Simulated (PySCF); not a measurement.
## Single-point calculation of SiH2Cl2O2

SiH2Cl2O2, SMILES O[Si](O)(Cl)Cl, computed with B3LYP/6-31G*, RKS (PySCF 2.14.0).

The geometry was optimised with PBE0-D4/def2-TZVP.

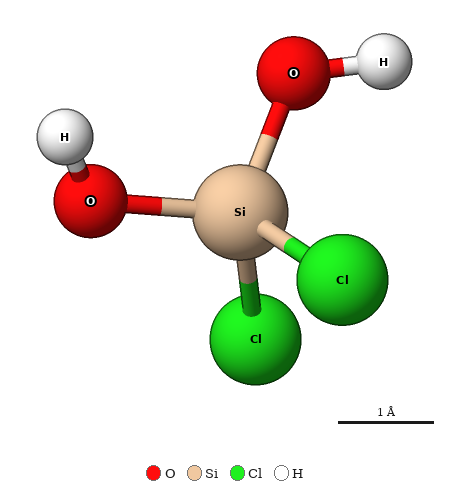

Fig. 1: The structure as given in the input (ball-and-stick view, seen at a tilt).

Results in brief:

```tsv
quantity	value
outcome	converged
total energy	−1361.710873 hartree
basis functions	86
HOMO	−8.77 eV
LUMO	0.25 eV
dipole moment	2.42 D
hardware	1 thread of Arm Neoverse V1, 24 GiB of memory available, shared host
wall time	22 s
peak memory	0.45 GiB
```

Input (calc.py):
```python
from pyscf import gto, dft

mol = gto.M(
    atom='''
O       -0.889409       0.334804       1.047542
Si      -0.025357      -0.055729      -0.268173
O        1.109074      -1.127804       0.146550
Cl      -1.157680      -0.934277      -1.700020
Cl       0.785002       1.645280      -1.059073
H       -1.480884       1.087689       0.998544
H        1.670509      -0.916861       0.895266
''',
    max_memory=1860,
    verbose=3,
    charge=0,
    basis='6-31g*',
    spin=0,
)

mf = dft.RKS(mol)
mf.xc = 'b3lyp'
mf.conv_tol = 1e-10
mf.grids.level = 5
mf.kernel()
if not mf.converged:
    mf = mf.newton().run(mf.mo_coeff, mf.mo_occ)

etot = mf.e_tot
print('E = %.10f Eh' % etot)
```

Command:
```bash
OMP_NUM_THREADS=1 python calc.py
```

What the program printed:
```
[file] SyntaxWarning: invalid escape sequence '\W'
  S = {(paw_set(r)[0], bool(re.search(r"spin_orbit\W+true|paw_fr", str((r.get("files") or {}).get("input") or "")) or re.search("(?i)spin.orbit\W+(value\W+)?(true|yes)|value\W+spin-orbit", json.dumps(r.get("inputs"), default=str)))) for r in records}
converged SCF energy = -1361.71087323745
E = -1361.7108732374 Eh
```

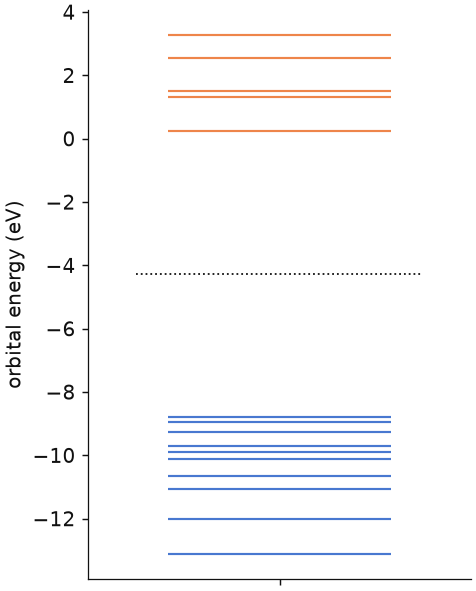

Fig. 2: Orbital energies near the frontier; the dotted line parts filled from empty levels, and levels within 0.02 eV of each other stand side by side. Highest filled −8.77 eV, lowest empty 0.25 eV, 9.02 eV apart.
